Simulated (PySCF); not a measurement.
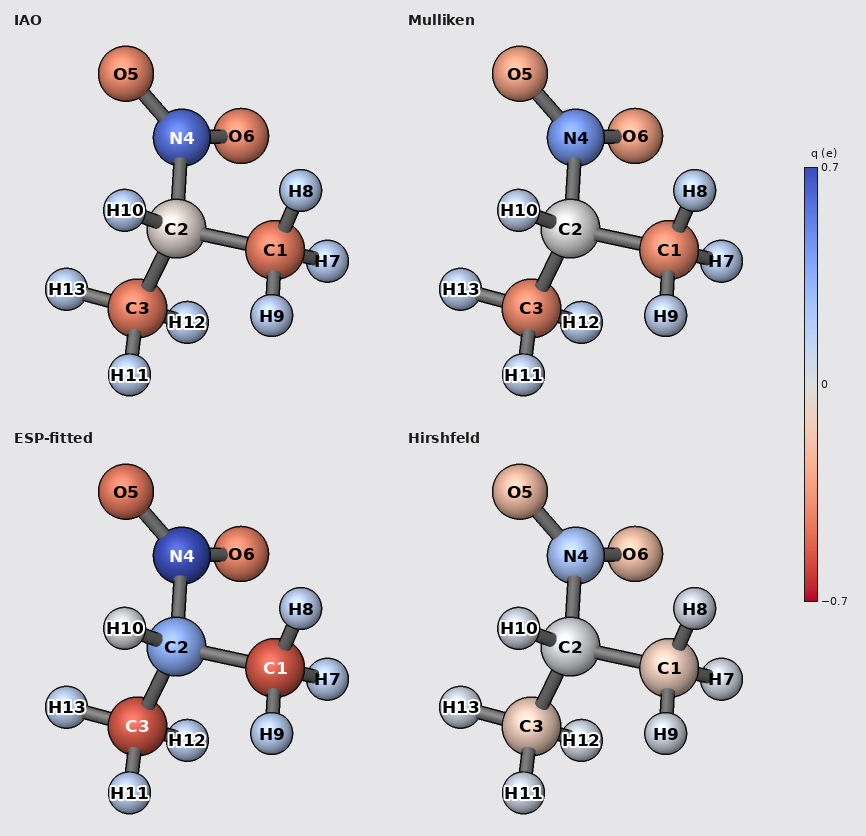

Atomic charges of one calculation by 4 schemes, on one colour scale. The computed structure is the end point of a PBE0-D3(BJ)/def2-SVP optimisation. No frequency run is at hand to confirm it as a minimum. Level of theory: PBE0/def2-TZVP (PySCF 2.14.0).

**On which atom do the schemes disagree most?**

On N4 (from 0.23 to 0.68 e).

List the charges (e), one line for each set of equivalent atoms.

| atom | IAO | Mulliken | ESP-fitted | Hirshfeld |
| --- | --- | --- | --- | --- |
| C1 | −0.43 | −0.38 | −0.54 | −0.12 |
| C2 | −0.04 | 0.00 | 0.34 | 0.02 |
| C3 | −0.43 | −0.39 | −0.54 | −0.12 |
| N4 | 0.58 | 0.42 | 0.68 | 0.23 |
| O5 | −0.39 | −0.30 | −0.44 | −0.19 |
| O6 | −0.40 | −0.31 | −0.41 | −0.18 |
| H7 | 0.16 | 0.15 | 0.15 | 0.05 |
| H8 | 0.16 | 0.14 | 0.14 | 0.05 |
| H9 | 0.15 | 0.13 | 0.16 | 0.05 |
| H10 | 0.17 | 0.13 | 0.01 | 0.05 |
| H11 | 0.16 | 0.13 | 0.16 | 0.06 |
| H12 | 0.16 | 0.15 | 0.15 | 0.05 |
| H13 | 0.16 | 0.15 | 0.14 | 0.05 |

Timing: the PBE0/def2-TZVP NMR shielding run behind this (13 atoms in its input) took 26 s of wall time on one thread of Arm Neoverse V1, with a peak memory of 1.1 GiB. The host was shared with other jobs.
